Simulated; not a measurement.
# Ga on the In site in InP: how the atoms around it move

Ga on the In site in InP, a crystal with space group F4̄3m: charge state +1, in a supercell of 54 atoms whose total spin moment was set to 1 μB. The atoms were relaxed with r²SCAN.

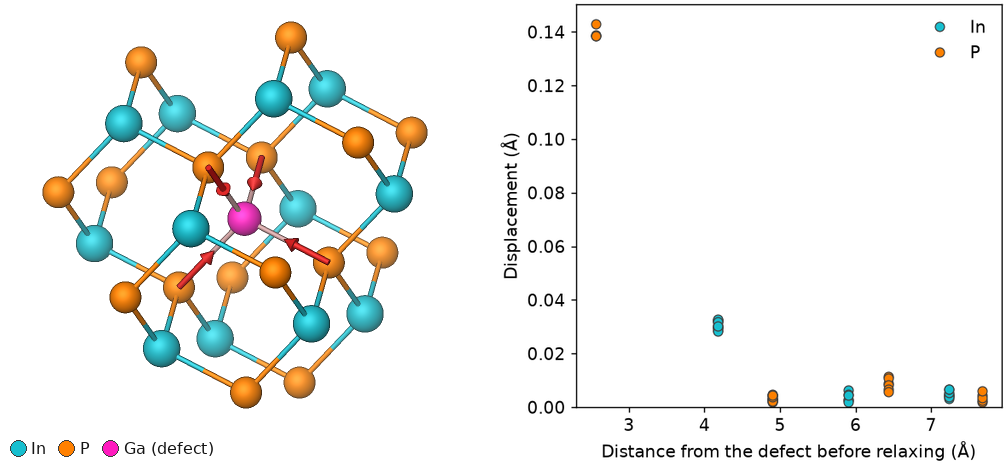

Left: the surroundings of the defect before relaxing, with arrows 10 times as long as the displacements. Right: how far each other atom moves.

The nearest neighbours of the Ga atom are four P. Their distance from it shrinks from 2.56 to 2.42 Å on average. The largest displacement of another atom is 0.14 Å; beyond 6.3 Å, half the shortest distance between a defect and its periodic image, no atom moves by more than 0.02 Å.

Run time: 21 min on 4 threads of Arm Neoverse V1, shared host (relaxation of atoms, r2SCAN, spin-polarised, In26GaP27, 54 atoms, charge +1, k-mesh 2×2×2, cutoff 500 eV).
